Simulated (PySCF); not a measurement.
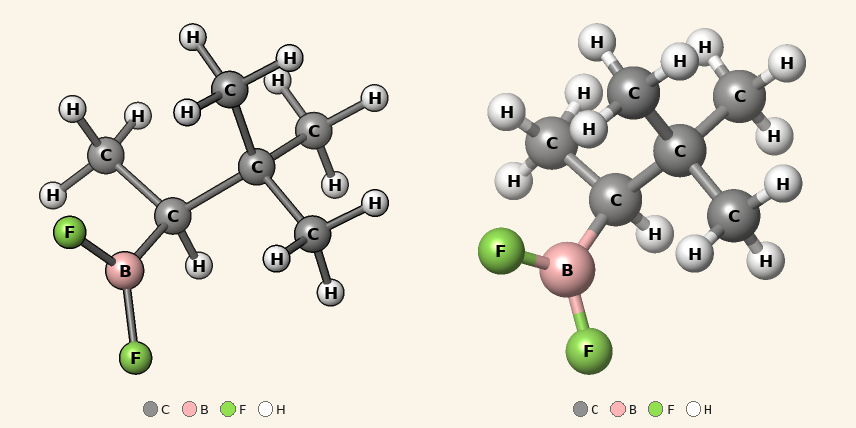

The same structure drawn twice, from different directions.

Computed geometry: PBE0-D3(BJ)/def2-SVP optimisation. No frequency run is at hand to confirm it as a minimum.

Describe the molecule.

It has 22 atoms: 6 carbon, 13 hydrogen, 1 boron and 2 fluorine (C6H13BF2). SMILES: `C[C@H](B(F)F)C(C)(C)C`. It has no ring. This geometry has C1 symmetry. Coordination: 6 C tetrahedral; 1 B trigonal planar.

More results for the same structure follow; atom numbers are the same in all pictures, views and colours differ.

### Charges

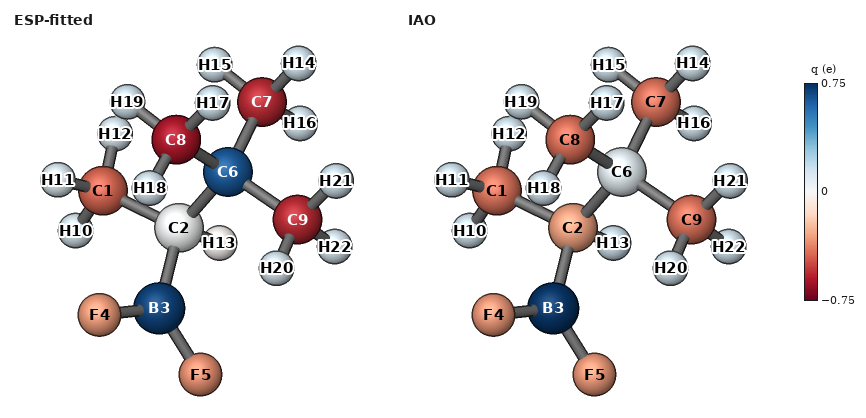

Atomic charges of one calculation by 2 schemes, on one colour scale. No frequency run is at hand to confirm it as a minimum. Computed with PBE0/pcSseg-1 in benzene (IEF-PCM) (PySCF 2.14.0).

> On which atom do the schemes disagree most?

On C6 (from 0.07 to 0.64 e).

List the charges (e), one line for each set of equivalent atoms.

```csv
atom,ESP-fitted,IAO
C1,−0.43,−0.40
C2,0.01,−0.29
B3,0.69,0.73
F4,−0.32,−0.32
F5,−0.33,−0.32
C6,0.64,0.07
C7,−0.56,−0.41
C8,−0.60,−0.41
C9,−0.56,−0.41
H10,0.11,0.14
H11,0.10,0.14
H12,0.11,0.14
H13,−0.02,0.14
H14,0.13,0.13
H15,0.13,0.13
H16,0.12,0.13
H17,0.14,0.14
H18,0.12,0.13
H19,0.14,0.13
H20,0.12,0.13
H21,0.14,0.14
H22,0.11,0.14
```

### Electronic properties

No frequency run is at hand to confirm it as a minimum. Properties computed with PBE0/pcSseg-1 in tetrahydrofuran (IEF-PCM) (PySCF 2.14.0).

Predict the main results.

- dipole moment: 2.08 D
- HOMO energy (Kohn–Sham orbital): −8.54 eV
- LUMO energy (Kohn–Sham orbital): 0.39 eV
- HOMO–LUMO gap: 8.93 eV

### Bond orders

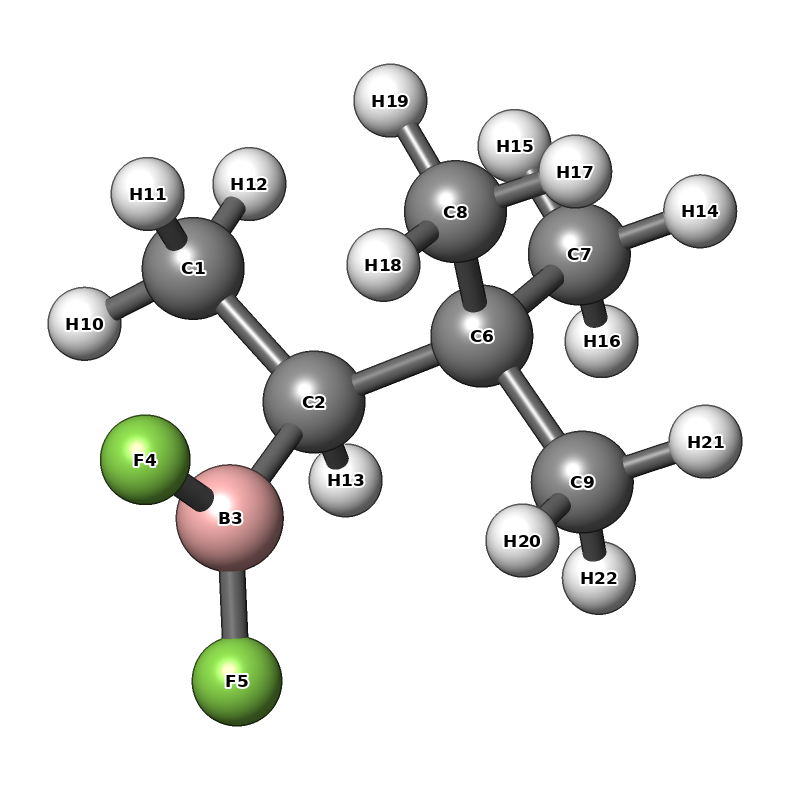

The thickness of each stick grows with its Mayer bond order. No frequency run is at hand to confirm it as a minimum. Method: PBE0/pcSseg-1 in benzene (IEF-PCM) (PySCF 2.14.0).

List the Mayer bond orders of C1–C2, C2–B3, C2–C6, B3–F4, B3–F5, C6–C7, C6–C8, C6–C9 (bonds between heavy atoms, one of each equivalent set).

```json
{"bond": "C1–C2", "Mayer order": "1.04", "length (Å)": "1.531"}
{"bond": "C2–B3", "Mayer order": "0.94", "length (Å)": "1.568"}
{"bond": "C2–C6", "Mayer order": "0.97", "length (Å)": "1.563"}
{"bond": "B3–F4", "Mayer order": "1.09", "length (Å)": "1.326"}
{"bond": "B3–F5", "Mayer order": "1.11", "length (Å)": "1.323"}
{"bond": "C6–C7", "Mayer order": "1.02", "length (Å)": "1.530"}
{"bond": "C6–C8", "Mayer order": "1.00", "length (Å)": "1.531"}
{"bond": "C6–C9", "Mayer order": "1.03", "length (Å)": "1.533"}
```

Wall times with 22 atoms in the input: PBE0/pcSseg-1 NMR shielding (2 runs), 56 to 57 s each; PBE0-D3(BJ)/def2-SVP geometry optimisation, 3.7 min. They ran on one thread (processor not recorded). The times give a sense of scale, and aren't a controlled comparison.
